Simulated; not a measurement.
**Rb: single-point calculation**

The run: single-point calculation of Rb (1 atom in the cell). Method and program: DFT, PBEsol, dispersion d4, plane waves, PAW, no spin polarisation.

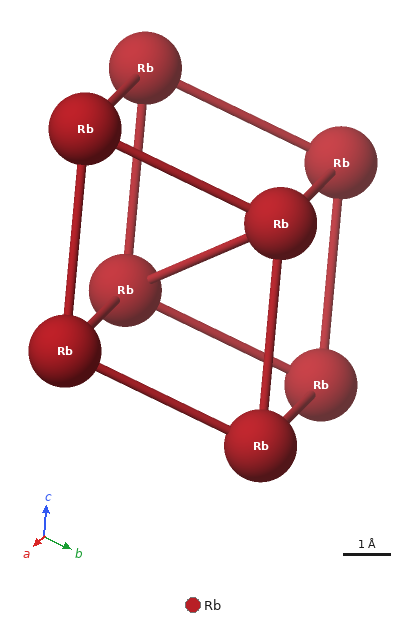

The input geometry (ball-and-stick view of the cell of the calculation, seen slightly off an axis). An atom can appear more than once, as a periodic image. Near neighbours in the periodic cell (some may lie outside the picture): Rb has 8 Rb at 4.84 Å.

Input file
```yaml
crystal:
  lattice:
    - [-2.7949995786, 2.7949995786, 2.7949995786]
    - [2.7949995786, -2.7949995786, 2.7949995786]
    - [2.7949995786, 2.7949995786, -2.7949995786]
  atoms:
    - { symbol: Rb, position: [0.0, 0.0, 0.0] }
basis:
  ecutwfc: 420
  ecutrho_ratio: 4
kpoints:
  mp_grid: { grid: [8, 8, 8], shift: [0.5, 0.5, 0.5] }
hamiltonian:
  xc: pbesol
  dispersion: d4
scf:
  occupations: { method: gaussian, width: 0.05 }
  lower_state_search: light
output:
  forces: true
  stress: true
  write_density: true
  write_potential: true
  elf: true
  volumetric_format: npy
```

Run as:
```bash
dft run input.yaml --threads 4 --pin off --max-ram 9216MiB --backend cpu --events-out ev --progress --plain --runs-dir out
```

What the program printed
```
Engine: dft, aarch64-unknown-linux-gnu
Pseudopotentials: kind: paw
Pseudopotential: Rb, paw, valence charge 9, recommended cutoff 420 eV (normal), Rb.paw
Functional definition: PBEsol
  exchange = pbesol_x
  correlation = pbesol_c
Crystal: 1 atoms, lattice volume = 87.338 Å³
Basis set: ecut = 420 eV, 1721 PW (Γ), exchange–correlation on 72×72×72 points (8 copies of the dense FFT grid, shifted against one another)
Bands: 9, of which v1, the nominal top of the filled ones, is band 5 counted from 1 (4 counted from 0)
Symmetry: 48 space group operations
Space group: Im-3m (ITA 229), of the structure as read, at distance tolerance 4.4e-5 Å
k-points: 26 of 512
Non-local potential: Rb, projectors of the file, l = 0: 3, l = 1: 2, l = 2: 2
PAW form: soft (Blöchl's): semilocal exchange-correlation on the pseudo side does not see the compensation charge
PAW frozen core: Rb, regenerated for the run's functional, and the local potential with it (the file was generated under x = pbe(κ = 0.804, μ = 0.2195149727645171), c = pbe(β = 0.06672455060314922))
PAW one-centre angular grid: Rb, 110 points (default); XC on 64 Gauss nodes
Initial density: superposition of atomic densities (neutral atoms: chi_scale 0, normalization atom), corrected by the library's trained network
Initial wavefunctions: pseudopotential atomic-orbital guess
Functional: x = pbesol(κ = 0.804, μ = 0.12345679012345678), c = pbesol(β = 0.046)
SCF iter   1: F=—  HF=-3217.041888 eV  |F-HF|=—  |Δ(HF+E_count)|=         —  Δρ=6.15e-4  dr2=1.11e-4  ethr=1.77e-3  ⟨swp⟩=7.2  Hψ=1985  notcnv=0
preconditioner: auto → none  [insulator: Δε(μ)=0.056 eV  Ē_g=3.617 eV  σ=0.050 eV  W_gap=0.57  n_scr=12 (ndim 8)  ℏωp=4.0 eV  f_vac=0.000  D(μ)=0.97/eV (n_scr^D=0)  ε∞_Penn≈2.2]
SCF iter   2: F=—  HF=-3217.042392 eV  |F-HF|=—  |Δ(HF+E_count)|=   5.03e-4  Δρ=2.50e-4  dr2=1.90e-5  ethr=1.23e-6  ⟨swp⟩=3.2  Hψ=629  notcnv=0
SCF iter   3: F=—  HF=-3217.042405 eV  |F-HF|=—  |Δ(HF+E_count)|=   1.38e-5  Δρ=4.58e-5  dr2=1.67e-6  ethr=2.11e-7  ⟨swp⟩=2.0  Hψ=339  notcnv=0
SCF iter   4: F=—  HF=-3217.042405 eV  |F-HF|=—  |Δ(HF+E_count)|=   2.49e-7  Δρ=1.77e-5  dr2=1.11e-7  ethr=1.85e-8  ⟨swp⟩=2.7  Hψ=336  notcnv=0
iter 5 did not close the SCF: its close was put off for the readings that it lacked (scf_convergence_deferred on its scf_iter line)
SCF iter   5: F=-3217.042405 eV  HF=-3217.042405 eV  |F-HF|=1.95e-9  |Δ(HF+E_count)|=   1.09e-7  Δρ=1.62e-6  dr2=1.86e-9  ethr=1.24e-9  ⟨swp⟩=2.1  Hψ=305  notcnv=0
SCF iter   6: F=-3217.042405 eV  HF=-3217.042405 eV  |F-HF|=6.82e-12  |Δ(HF+E_count)|=   2.74e-9  Δρ=1.60e-7  dr2=1.74e-11  ethr=2.07e-11  ⟨swp⟩=7.3  Hψ=1448  notcnv=0
SCF 1 converged in 6 iterations: F = -3217.042405 eV  dr2 = 1.74e-11
  greatest PAW one-centre occupation: 0.975 electrons in one spin orbital (limit 2), on the Rb atom at site 0 (counted from 0), in its partial waves of l = 0
```

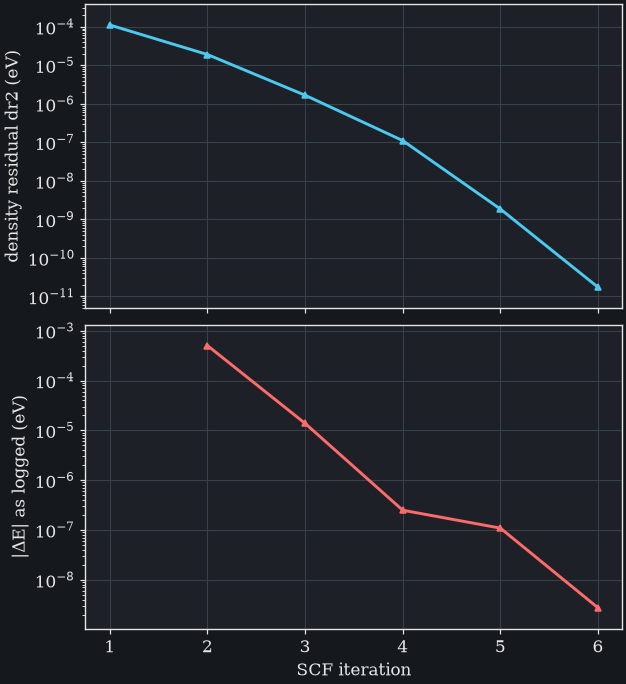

Convergence of the self-consistent field: density residual dr2 and size of the energy change against the SCF iteration. The residual falls at every step.

```
SCF converged after 6 iterations
Free energy (F): -3217.042405 eV
Harris-Foulkes:  -3217.042405 eV  (|F-HF|=6.82e-12)
Internal energy: -3217.041191 eV  (E = F + TS)
E sigma→0 (E₀):  -3217.041798 eV
Entropy (-TS):   -0.001214 eV (-1.214 meV/atom)
Fermi energy:    2.064320 eV
--- Per-component energies (eV) ---
  E_band       = -117.498648
  E_kinetic    = 190.837631
  E_local      = -701.739037  (includes V_loc(G=0)·N_el)
  E_nonlocal   = 175.159333
  E_hartree    = 195.326169
  E_xc         = -127.757404
  E_vxc        = -134.276353  (∫ρ·V_xc dr)
  E_paw        = -2569.278722  (= ΣΔE_a)
  E_vpaw       = -38.132621  (= ΣTr[D̂ρ^β])
  E_aug_tail   = -0.000001  (compensation charges beyond the density's cutoff)
  E_ewald      = -379.668876
  E_disp       = -0.043955  (pairwise vdW)
  E_core_change = 0.123671  (= ΣΔE_core)
  E_smearing   = -0.001214  (= −TS)
  E_closure    = 0.000000  (closes the sum)
  Σ components = -3217.042405   (vs F -3217.042405, Δ=0.00e0)
--- Forces (eV/Å), atoms counted from 1 ---
  atom   1  Rb    -0.00000000    -0.00000000    -0.00000000
  max |Σ_I F_I| component: 1.64e-32 eV/Å
--- Stress (GPa, compression-positive) ---
       -0.132145      -0.000000      -0.000000
       -0.000000      -0.132145       0.000000
        0.000000       0.000000      -0.132145
  P = ⅓ Tr σ = -0.1321 GPa (-1.321 kbar)
--- Band table (eV; the first three rows and the last of 26) ---
  k-point 0: bands = ["-26.7836", "-10.8510", "-10.8279", "-10.8279", "0.3015", "5.3161", "5.3161", "6.0474", "6.6013"]
  k-point 1: bands = ["-26.7819", "-10.8864", "-10.8415", "-10.8283", "0.8391", "4.5071", "4.8618", "6.4839", "6.6503"]
  k-point 2: bands = ["-26.7802", "-10.9188", "-10.8575", "-10.8288", "1.6404", "3.6144", "4.5590", "6.5121", "7.0253"]
  k-point 25: bands = ["-26.7757", "-10.9039", "-10.9011", "-10.9011", "3.1682", "3.3556", "5.2234", "5.3364", "5.3364"]
```

File rho_z.tsv
```
# z_ang	rho[e/angstrom^3]
# format = dft-planar-average/11
# lattice	-2.794999579	2.794999579	2.794999579
# lattice	2.794999579	-2.794999579	2.794999579
# lattice	2.794999579	2.794999579	-2.794999579
# sites	1
# site	37	0.000000000	0.000000000	0.000000000
0.000000	2.605059e-1
0.134474	2.588756e-1
0.268949	2.524608e-1
0.403423	2.380757e-1
0.537898	2.138319e-1
0.672372	1.812052e-1
0.806847	1.446987e-1
0.941321	1.096654e-1
1.075796	8.007054e-2
1.210270	5.752762e-2
1.344745	4.167803e-2
1.479219	3.115793e-2
1.613694	2.442656e-2
1.748168	2.020733e-2
1.882643	1.760528e-2
2.017117	1.603858e-2
2.151592	1.513604e-2
2.286066	1.467378e-2
2.420541	1.453254e-2
2.555015	1.467378e-2
2.689490	1.513604e-2
2.823964	1.603858e-2
2.958439	1.760528e-2
3.092913	2.020733e-2
3.227388	2.442656e-2
3.361862	3.115793e-2
3.496336	4.167803e-2
3.630811	5.752762e-2
3.765285	8.007054e-2
3.899760	1.096654e-1
4.034234	1.446987e-1
4.168709	1.812052e-1
4.303183	2.138319e-1
4.437658	2.380757e-1
4.572132	2.524608e-1
4.706607	2.588756e-1
```

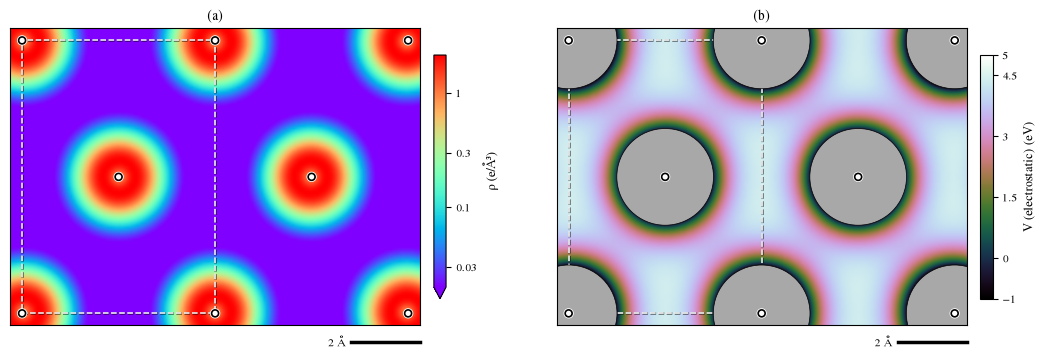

(a) valence pseudo-density; (b) electrostatic potential energy of an electron on the (011) plane of the conventional cell. Circles mark the nuclei in the plane (Rb). Grey discs, where drawn, cover atomic cores. The section cuts through Rb sites. Rb–Rb (4.84 Å): ρ at the midpoint is about 0.01 e/Å³. Away from the nuclei the density in this plane falls to 0.01 e/Å³ at its lowest. Outside the cores the potential energy rises away from the atoms and is highest about 2.9 Å from the nearest atoms; outside the discs it spans about 5 eV, and its zero is arbitrary. The fields are those of the smooth PAW valence density.

Key numbers

```tsv
quantity	value
outcome	converged
space group (tolerance 0.01 Å)	Im-3m (229)
electrons treated	9
free energy	−3217.0424 eV
Fermi energy	2.064 eV
pressure	−0.13 GPa
largest force (length of the vector)	under 0.001 eV/Å
hardware	4 threads of Arm Neoverse V1, 24 GiB of memory available, shared host
wall time	0.77 s (CPU time 2.3 s)
peak memory	0.32 GiB
```

Settings chosen away from the usual ones: scf.lower_state_search = "light", hamiltonian.dispersion = "d4", kpoints.mp_grid.shift = [0.5, 0.5, 0.5].
